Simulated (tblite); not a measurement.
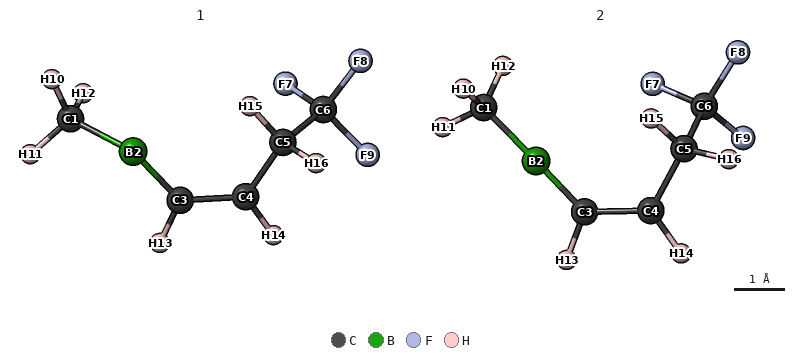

Two geometries of C5H7BF3 (multiplicity 2), drawn at one scale. One is the start of a relaxation, the other its converged end. The picture is a ball-and-stick view, seen face on.

Computed with GFN2-xTB geometry optimisation, gas phase (tblite). 

Question: Which one is relaxed?

Answer: Structure 2 is the relaxed one. The atom that moves furthest after the best rigid fit is H11 (0.80 Å). By element the largest moves are H 0.80 Å, F 0.73 Å, B 0.66 Å, C 0.43 Å. Near-neighbour distances that change, for instance: B2–C3 1.514 → 1.431 Å, C3–C4 1.334 → 1.387 Å, C1–B2 1.579 → 1.533 Å, C1–H12 1.130 → 1.091 Å. Among the angles between lasting bonds that change: C1–B2–C3 128.1° → 173.0°, B2–C1–H10 109.3° → 114.9°, C4–C5–C6 106.4° → 111.9°. Groups turn about C4–C5 by about 35°. The energy falls by 15.0 kcal/mol in 136 geometry steps. The run took 0.67 s on 1 thread of Arm Neoverse V2, with other jobs on the host.
